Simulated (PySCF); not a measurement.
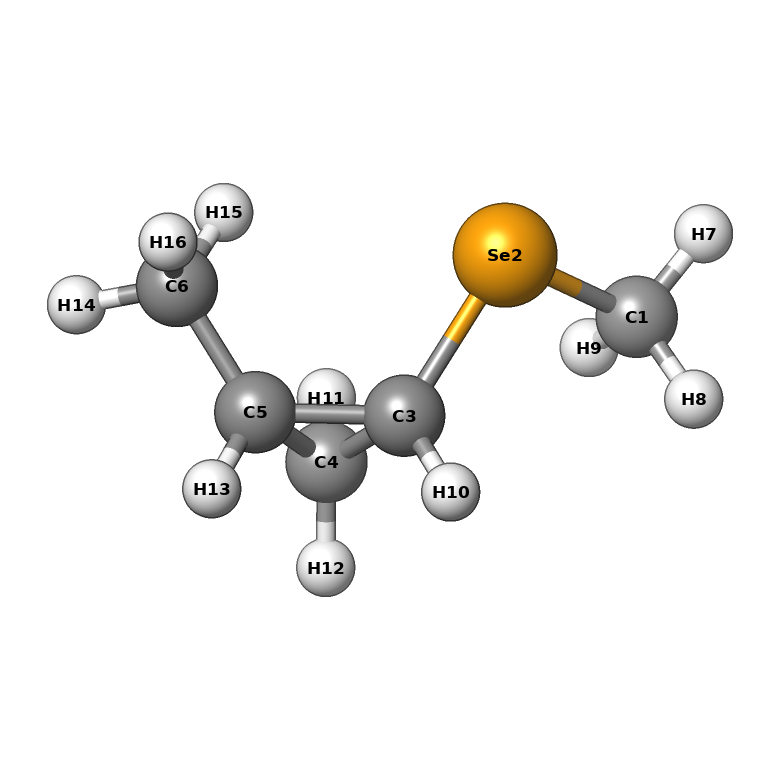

The computed structure is the end point of a PBE0-D3(BJ)/def2-SVP optimisation. No frequency run is at hand to confirm it as a minimum. Method: delta-SCF UKS SCAN, pcX-2 on the ionised atom, pcseg-1 elsewhere, spin-free X2C (PySCF 2.14.0).

Give the core-electron binding energies (to vacuum) of C1 1s, C3 1s, C4 1s, C5 1s, C6 1s.

| atom | level | binding energy (eV) |
| --- | --- | --- |
| C1 | 1s | 290.7 |
| C3 | 1s | 290.6 |
| C4 | 1s | 290.4 |
| C5 | 1s | 290.7 |
| C6 | 1s | 290.5 |

Run time: the PySCF run behind this (16 atoms in its input) needed 63 s on one thread (processor not recorded).
